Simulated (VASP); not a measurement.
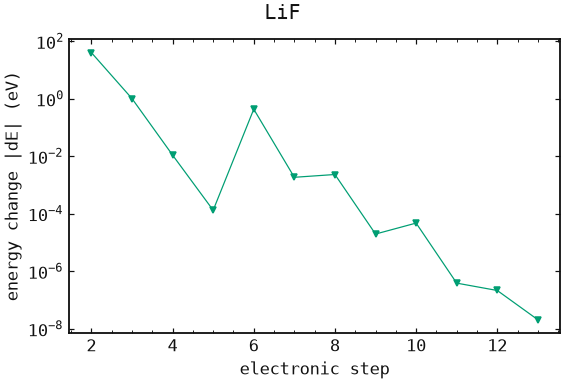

The plot shows the electronic steps of a calculation: energy change |dE|.

LiF (2 atoms in the cell), run with VASP.

INCAR
```
ENCUT = 520.000000
SIGMA = 0.020000
EDIFF = 1.00e-07
PREC = Accurate
IBRION = -1
ISIF = 2
ISMEAR = -1
NBANDS = 12
NELM = 120
NSW = 0
LASPH = .TRUE.
LCHARG = .FALSE.
LWAVE = .FALSE.
LREAL = .FALSE.
GGA = PS
```

KPOINTS
```
KPOINTS created by Atomic Simulation Environment
0
Gamma
10 10 10
0 0 0
```

POSCAR
```
Li F
 1.0000000000000000
     0.0000000000000000    1.9948717375364053    1.9948717375364053
     1.9948717375364053    0.0000000000000000    1.9948717375364053
     1.9948717375364053    1.9948717375364053    0.0000000000000000
 Li  F
   1   1
Cartesian
  0.0000000000000000  0.0000000000000000 -0.0000000000000000
  1.9948717375364053  1.9948717375364053  1.9948717375364053
```

### Did the calculation converge?

It converged, after 13 steps. The energy change falls unevenly and jumps up by a factor of two or more twice on the way down, most sharply at step 6 (by about 4 orders of magnitude). The jump at step 6 comes where the charge density, held fixed for the first 5 steps, starts to be updated.

### Read the energy change at the first and at the last step drawn.

It starts near 40 and ends near 2 × 10⁻⁸ eV.

Timing: the VASP run behind this (2 atoms in its input) needed 6.2 s (wall time) on one MPI rank of Intel Xeon Platinum 8488C. The command was `mpirun -np 1 vasp_std`. The host was shared with other jobs, which can slow a run.
